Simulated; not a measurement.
# InH₃ seen along its three axes

InH₃ in the tetragonal space group P4/mbm; a = 5.206 Å and c = 3.826 Å. The picture shows the structure after relaxing cell and atoms with PBEsol.

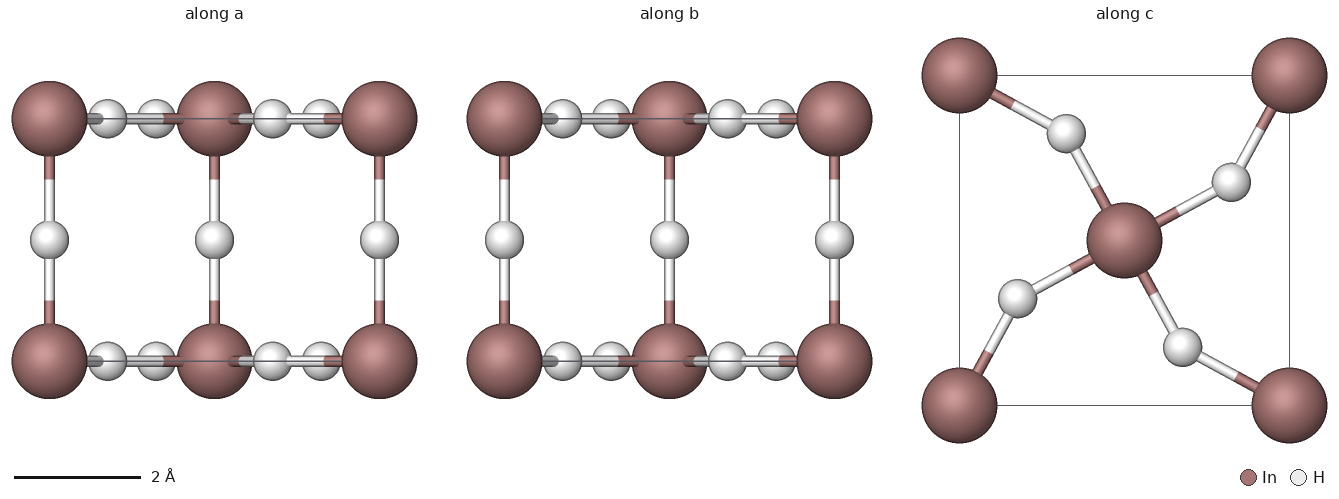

Down c the outline of the cell is a square, 5.21 Å on a side. The other two views show the cell's height c = 3.83 Å.

Atoms that lie behind one another merge in such a view: the 23 balls drawn show at 17 places down a, 17 places down b and 9 places down c.

This arrangement was built for the calculation; it isn't taken from a measured crystal.

Cost of the run (cell relaxation, PBEsol, InH3, 8 atoms, k-mesh 8×6×6, cutoff 420 eV): 32 s of wall time on 4 threads of Arm Neoverse V1, shared host.
